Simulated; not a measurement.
**Wannier-function calculation of Rb2BrF**

- system: Rb2BrF (R-3m, 4 atoms in the cell)
- method: maximally localised Wannier functions of PBE bands, plane waves, PAW, no spin polarisation

The structure was built on a prototype by a generator; it need not be a known phase. The geometry comes from this level: r2SCAN. It belongs to a series of runs on one base structure; here: cation s and anion p, disentangled.

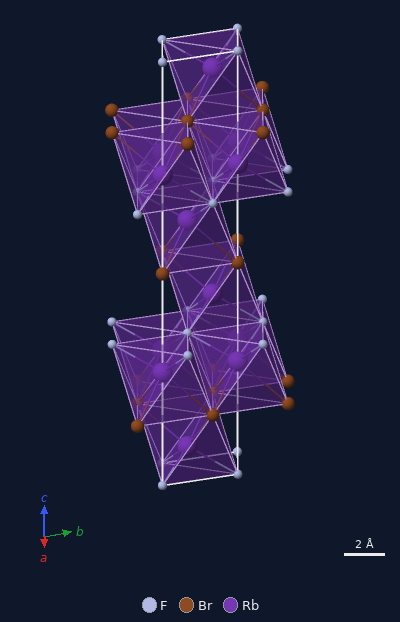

*The structure (polyhedral view of the cell 3 times as large as that of the calculation, set on its symmetry axes, seen at an oblique angle; polyhedra are completed across the faces of the cell).*

### Input
```yaml
crystal:
  lattice:
    - [2.1914543101, 1.2652367358, 7.3537156569]
    - [-2.1914543101, 1.2652367358, 7.3537156569]
    - [0.0, -2.5304734717, 7.3537156569]
  atoms:
    - { symbol: F, position: [1.0, 0.0, 0.0] }
    - { symbol: Br, position: [0.5, 0.5, 0.5] }
    - { symbol: Rb, position: [0.2670661846, 0.2670661846, 0.2670661846] }
    - { symbol: Rb, position: [0.7329338154, 0.7329338154, 0.7329338154] }
kpoints:
  mp_grid: { grid: [6, 6, 6] }
  band_path:
    path:
      - [[0.0, 0.0, 0.0], [0.5, 0.5, 0.5], [0.8135982638081, 0.1864017361919, 0.5]]
      - [[0.5, -0.1864017361919, 0.1864017361919], [0.5, 4.381102334458e-17, -1.37091533319e-17], [0.0, 0.0, 0.0], [0.3432008680959, -0.3432008680959, 7.362873316617e-19]]
      - [[0.6567991319041, 3.338482602168e-17, 0.3432008680959], [0.5, -1.963270645701e-17, 0.5], [0.0, 0.0, 0.0]]
    npoints: 10
hamiltonian:
  xc: pbe
scf:
  occupations: { method: fixed }
  n_extra_bands: 8
output:
  forces: false
  stress: false
  eigenvalues: true
  wannier:
    kmesh: [4, 4, 4]
    projections:
      - { species: Rb, l: s, shell: 5 }
      - { species: F, l: p, shell: 2 }
      - { species: Br, l: p, shell: 4 }
    minimise: true
    write_hr: true
    conv_tol: 1.0e-08
    max_iter: 3000
    disentanglement: { window: [-7.62, 18.5], frozen_window: [-4.62, 7.3] }
  write_density: true
  write_potential: true
  elf: true
  volumetric_format: npy
```

### File wannier.win
```
! dft wannier90 interface
! projections by site (counted from 0) and shell: 2 5S, 3 5S, 0 2P, 1 4P
! states of the run's bands (counted from 1): 1-4, 11-37
num_bands = 31
num_wann  = 8
num_iter  = 2000
conv_tol = 1e-8
conv_window = 5
dis_win_min = -7.62
dis_win_max = 18.5
dis_froz_min = -4.62
dis_froz_max = 7.3
dis_num_iter = 10000
guiding_centres = true
ws_search_size = 3 2 2
write_hr = true

begin unit_cell_cart
Ang
       2.1914543100829675       1.2652367358265002        7.353715656902868
      -2.1914543100829675       1.2652367358265002        7.353715656902868
                      0.0      -2.5304734717030013        7.353715656894265
end unit_cell_cart

begin atoms_frac
F                        1.0                      0.0                      0.0
Br                       0.5                      0.5                      0.5
Rb              0.2670661846             0.2670661846             0.2670661846
Rb              0.7329338154             0.7329338154             0.7329338154
end atoms_frac

mp_grid = 4 4 4
```

Run as:
```bash
dft run input.yaml --threads 4 --pin off --max-ram 3686MiB --backend cpu --events-out ev --progress --plain --runs-dir out
```

### The program's output
```
basis.fft_grid_basis auto: the FFT boxes are laid along the combinations [[1, -1, 0], [0, 1, 0], [0, -1, 1]] of the cell's own vectors, 4.383, 7.777 and 4.383 Å long. The dense box has 30×54×30 points. Along the cell's own vectors, as sized, it would have 54×54×54, 3.24 times as many. Of the 12 symmetry operations that the crystal satisfies within crystal.symmetry.tolerance (time reversal apart; of a slab, those that keep its plane) the dense box along the cell's own vectors carries 12, and the one as laid loses 8 of those. basis.fft_grid_basis: typed keeps the cell's own vectors: state it where this run's energies or levels are differenced outside the engine with another run's, or held beside a run that keeps those vectors. Those combinations have planes normal to reciprocal vector 3, as the cell's own vectors have. Each planar average written beside output.write_density, output.write_potential has a row for each plane of the box: 30. The volumetric files lie along those combinations, not along the cell's own vectors: a cube or XSF file states them, and fields.json those of NumPy files.
scf.n_extra_bands = 8 over 16 filled bands (N_el = 32.0): the run solves 24 bands
Engine: dft, aarch64-unknown-linux-gnu
Pseudopotentials: kind: paw
Pseudopotential: F, paw, valence charge 7, recommended cutoff 420 eV (normal), F.paw
Pseudopotential: Br, paw, valence charge 7, recommended cutoff 420 eV (normal), Br.paw
Pseudopotential: Rb, paw, valence charge 9, recommended cutoff 420 eV (normal), Rb.paw
Functional definition: PBE
  parameter kappa = 0.804
  parameter beta = 0.06672455060314922
  exchange = pbe_x(kappa = kappa, mu = beta*pi^2/3)
  correlation = pbe_c(beta = beta)
Crystal: 4 atoms, lattice volume = 122.338 Å³
Basis set: ecut = 420 eV, 2413 PW (Γ), FFT grids on a1−a2, a2, −a2+a3
Bands: 24, of which v1, the nominal top of the filled ones, is band 16 counted from 1 (15 counted from 0)
Symmetry: 12 space group operations
Space group: R-3m (ITA 166), of the structure as read, at distance tolerance 5.0e-5 Å
k-points: 32 of 216
Non-local potential: F, projectors of the file, l = 0: 2, l = 1: 2, l = 2: 1
Non-local potential: Br, projectors of the file, l = 0: 2, l = 1: 2, l = 2: 2
Non-local potential: Rb, projectors of the file, l = 0: 3, l = 1: 2, l = 2: 2
PAW form: soft (Blöchl's): semilocal exchange-correlation on the pseudo side does not see the compensation charge
PAW one-centre angular grid: F, 110 points (default); XC on 64 Gauss nodes
PAW one-centre angular grid: Br, 110 points (default); XC on 64 Gauss nodes
PAW one-centre angular grid: Rb, 110 points (default); XC on 64 Gauss nodes
Initial density: superposition of atomic densities (neutral atoms: chi_scale 0, normalization atom), corrected by the library's trained network
Initial wavefunctions: pseudopotential atomic-orbital guess
Functional: x = pbe(κ = 0.804, μ = 0.2195149727645171), c = pbe(β = 0.06672455060314922)
SCF iter   1: F=—  HF=-10132.072172 eV  |F-HF|=—  |Δ(HF+E_count)|=         —  Δρ=9.39e-4  dr2=2.82e-3  ethr=1.77e-3  ⟨swp⟩=5.0  Hψ=3200  notcnv=0  defer=187
preconditioner: auto → Resta (q_TF=auto, 2.182 Å⁻¹)  ε∞=2.6  [insulator: Δε(μ)=4.175 eV  Ē_g=13.415 eV  n_scr=22 (ndim 8)  ℏωp=17.1 eV  f_vac=0.073  ε∞_Penn≈2.6]
SCF iter   2: F=—  HF=-10132.071743 eV  |F-HF|=—  |Δ(HF+E_count)|=   4.29e-4  Δρ=5.09e-4  dr2=3.31e-4  ethr=8.81e-6  ⟨swp⟩=2.4  Hψ=1560  notcnv=0  defer=192
SCF iter   3: F=—  HF=-10132.071784 eV  |F-HF|=—  |Δ(HF+E_count)|=   4.15e-5  Δρ=1.97e-4  dr2=1.32e-4  ethr=1.03e-6  ⟨swp⟩=2.5  Hψ=1098  notcnv=0  defer=192
SCF iter   4: F=—  HF=-10132.071825 eV  |F-HF|=—  |Δ(HF+E_count)|=   4.09e-5  Δρ=2.11e-4  dr2=4.16e-5  ethr=4.13e-7  ⟨swp⟩=2.1  Hψ=1129  notcnv=0  defer=192
SCF iter   5: F=—  HF=-10132.071821 eV  |F-HF|=—  |Δ(HF+E_count)|=   3.91e-6  Δρ=3.94e-5  dr2=1.96e-6  ethr=1.30e-7  ⟨swp⟩=2.0  Hψ=1040  notcnv=0  defer=124
SCF iter   6: F=—  HF=-10132.071823 eV  |F-HF|=—  |Δ(HF+E_count)|=   2.26e-6  Δρ=1.55e-5  dr2=2.49e-7  ethr=6.13e-9  ⟨swp⟩=2.0  Hψ=1055  notcnv=0  defer=155
SCF iter   7: F=-10132.071823 eV  HF=-10132.071823 eV  |F-HF|=9.48e-10  |Δ(HF+E_count)|=   2.73e-8  Δρ=2.35e-6  dr2=1.02e-8  ethr=3.13e-10  ⟨swp⟩=10.7  Hψ=3979  notcnv=0
SCF 1 converged in 7 iterations: F = -10132.071823 eV  dr2 = 1.02e-8
  greatest PAW one-centre occupation: 0.973 electrons in one spin orbital (limit 2), on the Rb atom at site 3 (counted from 0), in its partial waves of l = 0
NSCF: frozen V_eff on 73 k-points
NSCF: frozen V_eff on 16 k-points
the Wannier pass solved 16 of the 64 points of its mesh, and has the states at the others by symmetry: states obtained by the crystal's operations at points that were solved too leave a residual of 3.99e-13 eV (read by the count's bands and the next), within 8.33e-6 eV
NSCF: frozen V_eff on 16 k-points
the Wannier pass solved 16 of the 64 points of its mesh, and has the states at the others by symmetry: states obtained by the crystal's operations at points that were solved too leave a residual of 3.57e-13 eV (read by the count's bands and the next), within 8.33e-6 eV
NSCF: frozen V_eff on 16 k-points
the Wannier pass solved 16 of the 64 points of its mesh, and has the states at the others by symmetry: states obtained by the crystal's operations at points that were solved too leave a residual of 4.06e-13 eV (read by the count's bands and the next), within 8.33e-6 eV
SCF converged after 7 iterations
Free energy (F): -10132.071823 eV
Harris-Foulkes:  -10132.071823 eV  (|F-HF|=9.48e-10)
Internal energy: -10132.071823 eV  (E = F + TS)
E sigma→0 (E₀):  -10132.071823 eV
Fermi energy:    2.380518 eV
--- Per-component energies (eV) ---
  E_band       = -205.950944
  E_kinetic    = 727.846478
  E_local      = -2031.398863  (includes V_loc(G=0)·N_el)
  E_nonlocal   = 489.909334
  E_hartree    = 621.102965
  E_xc         = -608.444215
  E_vxc        = -483.439461  (∫ρ·V_xc dr)
  E_paw        = -7682.725764  (= ΣΔE_a)
  E_vpaw       = -151.076306  (= ΣTr[D̂ρ^β])
  E_aug_tail   = 0.002050  (compensation charges beyond the density's cutoff)
  E_ewald      = -1648.363808
  E_smearing   = -0.000000  (= −TS)
  E_closure    = 0.000000  (closes the sum)
  Σ components = -10132.071823   (vs F -10132.071823, Δ=0.00e0)
--- Band table (eV; the first three rows and the last of 32) ---
  k-point 0: bands = ["-22.3826", "-22.3057", "-17.5335", "-10.0744", "-6.5273", "-6.3780", "-6.3780", "-6.3022", "-6.3022", "-6.2979", "0.6297", "0.7571", "0.7571", "1.7102", "2.3805", "2.3805", "6.5013", "9.1569", "9.2438", "10.0612", "10.0612", "11.2667", "11.3569", "11.3569"]
  k-point 1: bands = ["-22.3711", "-22.3047", "-17.5398", "-10.0464", "-6.5877", "-6.4955", "-6.4166", "-6.3037", "-6.2932", "-6.2730", "0.6989", "0.7789", "0.7857", "1.6926", "2.0639", "2.3201", "7.0984", "9.2429", "9.4032", "9.9165", "10.5037", "10.8435", "11.2479", "11.4766"]
  k-point 2: bands = ["-22.3456", "-22.3052", "-17.5525", "-9.9900", "-6.7006", "-6.6079", "-6.4807", "-6.3187", "-6.3156", "-6.3095", "0.7039", "0.8187", "0.8838", "1.6177", "1.7292", "2.2079", "8.1553", "8.9526", "9.1959", "10.4084", "10.9780", "11.0898", "11.2321", "12.0265"]
  k-point 31: bands = ["-22.3796", "-22.3088", "-17.5335", "-10.0713", "-6.6460", "-6.3788", "-6.3788", "-6.3015", "-6.3015", "-6.1701", "0.7491", "0.7683", "0.7683", "1.4432", "2.3614", "2.3614", "7.8950", "7.9408", "8.6909", "10.6574", "10.6574", "10.7996", "10.7996", "11.0598"]
Wannier search: line search 1 of at most 3000: gauge-dependent spread (as the search counts it) 27.5198184 Å², largest recent change 2.0e0 Å² and fall left 4.1e2 Å² against conv_tol 1.0e-8 Å², 0 stops escaped
WARN: [file] 396 periodic images of 352 elements of H(R) lie 4.88e-4 to 1.95e-3 Å beyond their element's nearest image, near the 9.77e-4 Å window within which an element is shared among its images; whether they share it moves the interpolated H(k) by 1.7e-2 eV (Frobenius norm, root mean square over the Brillouin zone); at the model's own mesh points H(k) does not change
```

### File rho_z.tsv
```
# z_ang	rho[e/angstrom^3]
# format = dft-planar-average/11
# lattice	2.191454310	1.265236736	7.353715657
# lattice	-2.191454310	1.265236736	7.353715657
# lattice	0.000000000	-2.530473472	7.353715657
# sites	4
# site	9	2.191454310	1.265236736	7.353715657
# site	35	0.000000000	-0.000000000	11.030573485
# site	37	0.000000000	-0.000000000	5.891786349
# site	37	0.000000000	-0.000000000	16.169360621
0.000000	3.432254e-1
0.259231	3.293312e-1
0.518461	2.954514e-1
0.777692	2.595662e-1
1.036922	2.369496e-1
1.296153	2.299243e-1
1.555383	2.316782e-1
1.814614	2.378499e-1
2.073844	2.484948e-1
2.333075	2.623325e-1
2.592305	2.740706e-1
2.851536	2.768373e-1
3.110767	2.677372e-1
3.369997	2.510938e-1
3.629228	2.357794e-1
3.888458	2.296773e-1
4.147689	2.357794e-1
4.406919	2.510938e-1
4.666150	2.677372e-1
4.925380	2.768373e-1
5.184611	2.740706e-1
5.443842	2.623325e-1
5.703072	2.484948e-1
5.962303	2.378499e-1
6.221533	2.316782e-1
6.480764	2.299243e-1
6.739994	2.369496e-1
6.999225	2.595662e-1
7.258455	2.954514e-1
7.517686	3.293312e-1
```

### File v_z.tsv
```
# z_ang	v_es[eV]	v_tot[eV]
# format = dft-planar-average/11
# xc	pbe
# density_cutoff_ev	1680
# datasets	F=:simpson_from_first_knot:soft	Br=:simpson_from_first_knot:soft	Rb=:simpson_from_first_knot:soft
# lattice	2.191454310	1.265236736	7.353715657
# lattice	-2.191454310	1.265236736	7.353715657
# lattice	0.000000000	-2.530473472	7.353715657
# sites	4
# site	9	2.191454310	1.265236736	7.353715657
# site	35	0.000000000	-0.000000000	11.030573485
# site	37	0.000000000	-0.000000000	5.891786349
# site	37	0.000000000	-0.000000000	16.169360621
0.000000	4.440059e0	-2.679688e0
0.259231	4.398132e0	-2.740447e0
0.518461	4.235240e0	-2.962608e0
0.777692	3.874936e0	-3.415427e0
1.036922	3.276954e0	-4.115966e0
1.296153	2.500262e0	-4.995754e0
1.555383	1.554999e0	-6.052388e0
1.814614	6.490022e-1	-7.080567e0
2.073844	2.561063e-2	-7.833922e0
2.333075	-3.752853e-1	-8.358756e0
2.592305	-5.765804e-1	-8.673579e0
2.851536	-5.678894e-1	-8.801750e0
3.110767	-3.892469e-1	-8.797734e0
3.369997	-1.624476e-1	-8.745854e0
3.629228	5.800647e-3	-8.711151e0
3.888458	6.441045e-2	-8.705057e0
4.147689	5.800647e-3	-8.711151e0
4.406919	-1.624476e-1	-8.745854e0
4.666150	-3.892469e-1	-8.797734e0
4.925380	-5.678894e-1	-8.801750e0
5.184611	-5.765804e-1	-8.673579e0
5.443842	-3.752853e-1	-8.358756e0
5.703072	2.561063e-2	-7.833922e0
5.962303	6.490022e-1	-7.080567e0
6.221533	1.554999e0	-6.052388e0
6.480764	2.500262e0	-4.995754e0
6.739994	3.276954e0	-4.115966e0
6.999225	3.874936e0	-3.415427e0
7.258455	4.235240e0	-2.962608e0
7.517686	4.398132e0	-2.740447e0
```

### File wannier.spreads.toml
```
omega_i_ang2 = 14.41902124376125
omega_d_ang2 = 0.35172658695362574
omega_od_ang2 = 1.396437525060624
omega_total_ang2 = 16.1671853557755
least_projectability = 1.6526764701329586e-8
b_vectors_match_mmn = true
n_iter = 64
converged = true
rejected_fitted_steps = 5
dis_converged = true
dis_n_iter = 1974
dis_n_moved = 0
dis_level_miss = 0.01765989202273489

[[wannier]]
r = [2.1927942072292117, 1.2644633933531957, 7.35287916178178]
spread = 0.8032082245444698

[[wannier]]
r = [2.190114504846187, 1.2644633175535573, 7.35287930449724]
spread = 0.8032108272295275

[[wannier]]
r = [2.191454190681193, 1.266783470125114, 7.352879885337231]
spread = 0.8032207901273409

[[wannier]]
r = [0.0002347118376096445, -0.0005015635616587015, 11.030578379597607]
spread = 1.6227617427444017

[[wannier]]
r = [-0.00031448514929203824, 0.0004549337008205063, 11.030578040644054]
spread = 1.6228003320957924

[[wannier]]
r = [0.00009569556222127153, 0.00005596682593163291, 11.028182843016877]
spread = 1.9420730377854767

[[wannier]]
r = [0.000005722087087468746, 0.0000032999772404351884, 18.259499873369844]
spread = 4.037137993126237

[[wannier]]
r = [-0.000008436619974609457, -0.0000049459085083973486, 3.5982051598979483]
spread = 4.53277240812187

[[curvature_check]]
after_line_search = 33
omega_tilde_before_ang2 = 1.7494809528060518
krylov_steps = 31
lowest_ritz_value_ang2 = -0.004077573389869731
residual_ang2 = 6.119158737667487e-19
settled = true
first_negative_step = 5
curvature_along_ang2 = -0.004077416305022813
angle_rad = 0.6025459582551667
omega_tilde_after_ang2 = 1.7488024273867313
outcome = "escaped"

[[curvature_check]]
after_line_search = 64
omega_tilde_before_ang2 = 1.7481641120142497
krylov_steps = 33
lowest_ritz_value_ang2 = 0.0022150511599525534
residual_ang2 = 1.3083217445509574e-11
settled = true
outcome = "no-negative-curvature"
```

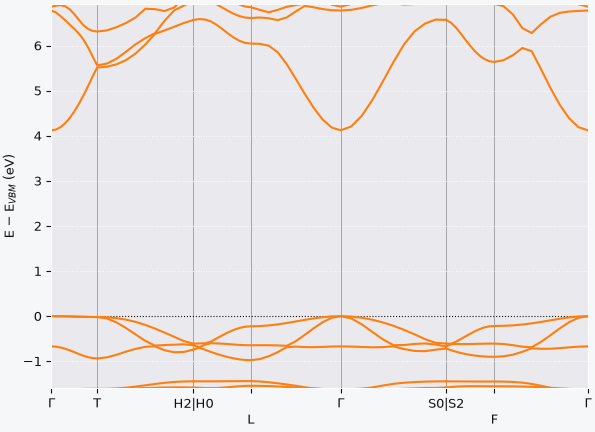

*Band structure along Γ–T–H2|H0–L–Γ–S0|S2–F–Γ, with energies from the valence-band top.*

There is a gap of 4.12 eV on this path, direct, at Γ.

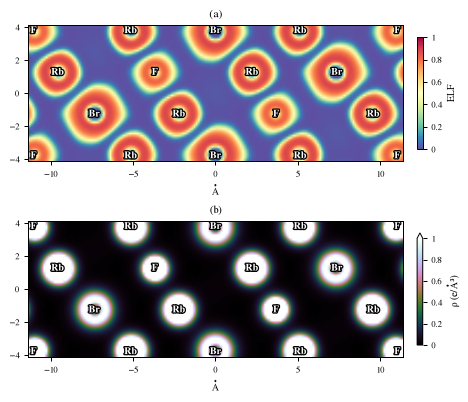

*(a) electron localisation function; (b) valence pseudo-density on the (110) plane of the conventional cell.*

The section cuts through F, Br and Rb sites. Rb–Br (3.36 Å): ρ at the midpoint is about 0.09 e/Å³; the ELF peaks at about 0.90 in the valence shell of Br, 0.9 Å from its nucleus, and drops to about 0.05 between the two atoms, as expected for ionic bonding with no shared pair. Away from the nuclei the density in this plane falls to 0.006 e/Å³ at its lowest. The strong features right at Rb lie inside the PAW spheres (semicore, d or f shells) and say nothing about bonding. In a PAW calculation such maps are meaningful between the atoms, not at the nuclei.

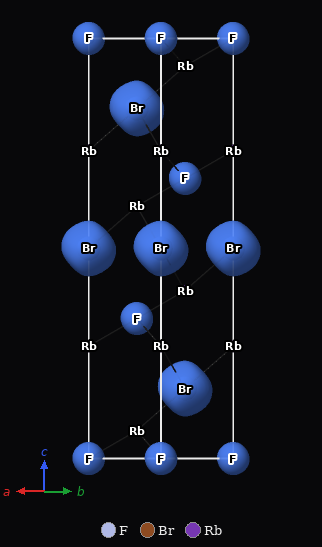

*Isosurface of the electron localisation function at 0.7 (blue), seen along [110]. Core shells and regions of very low density are left out. Sticks mark near contacts. The outline is the cell set on symmetry axes.*

Along the contacts the grid gives the following. Rb–F (2.92 Å): the ELF is about 0.05 at the midpoint, as expected for two separate closed shells. Rb–Br (3.36 Å): the ELF peaks at about 0.90 in the valence shell of Br, 0.9 Å from its nucleus, and drops to about 0.05 between the two atoms (a closed-shell, largely ionic contact).

### Key numbers

| quantity | value |
| --- | --- |
| outcome | converged |
| space group (tolerance 0.01 Å) | R-3m (166) |
| electrons treated | 32 |
| free energy | −10132.0718 eV |
| total spread of the Wannier functions | 16.167 Å² |
| Fermi energy | 2.381 eV |
| gap on the k-point mesh | 4.12 eV |
| hardware | 4 threads of Arm Neoverse N1, 98 GiB of memory available, shared host |
| wall time | 16 s (CPU time 60 s) |
| peak memory | 0.45 GiB |
